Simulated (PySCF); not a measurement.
C$_{2}$H$_{2}$N$_{2}$, SMILES `C1=NN=C1`.

Computed with PySCF, PBE0/def2-TZVP, geometry: GFN2-xTB. This is a single-reference result, which may miss multireference character in this system. No frequency check shows the geometry to be a minimum.

Cartesian coordinates (Å):

```
C1       0.7514    0.5883    0.0000
N2       0.7777   -0.6884    0.0000
N3      -0.7777   -0.6884    0.0000
C4      -0.7514    0.5883    0.0000
H5       1.5675    1.2893    0.0000
H6      -1.5675    1.2893    0.0000
```

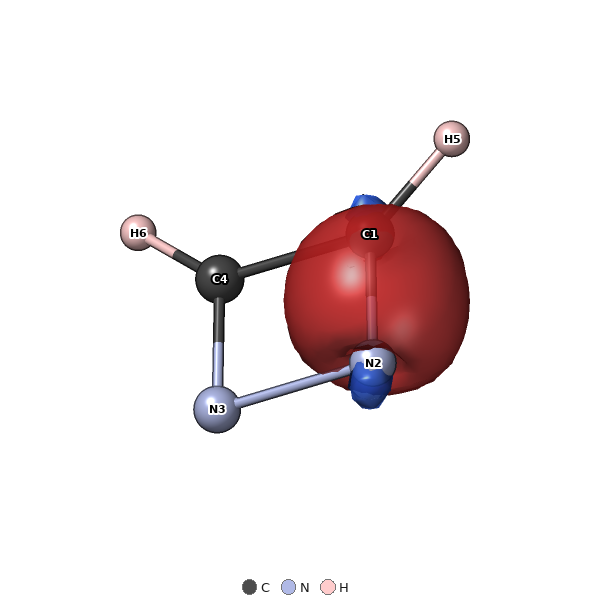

Pipek–Mezey orbitals, occupied; each surface holds about 80 % of the orbital's density. Energies are diagonal elements of the Fock matrix.

Question: What does this orbital represent?

Answer: σ bond N2–C1 (N2 55 %, C1 45 %; −21.8 eV).

Question: How do all the valence pairs divide up?

Answer: 10 pairs: 6 σ bonds, 2 lone pairs and 2 two-centre π bonds.

Timing: the PySCF run behind this (6 atoms in its input) took 8.6 s (wall time) on one thread of Arm Neoverse V1. The host was shared, so the time is rough.
